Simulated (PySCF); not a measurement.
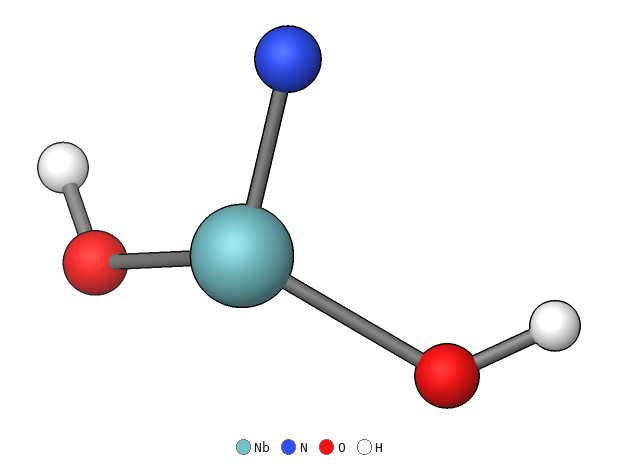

Every bond is drawn as one stick, whatever its order.

Charge 0, singlet. The computed structure is the end point of a PBE0/def2-SVP with core potentials optimisation.

Q: Which formula does it have?

A: H2NNbO2, 6 atoms: 2 hydrogen, 1 nitrogen, 1 niobium and 2 oxygen.

Q: Which point group does it belong to?

A: Cs.

Q: Count the bonded pairs by element.

A: 2 O–H, 2 Nb–O, 1 N–Nb. Sticks follow a distance rule.

The search tried a few shapes and spins; others may lie lower.

Run time: the run behind this (6 atoms in its input) took 46 s of wall time on 4 threads (processor not recorded).
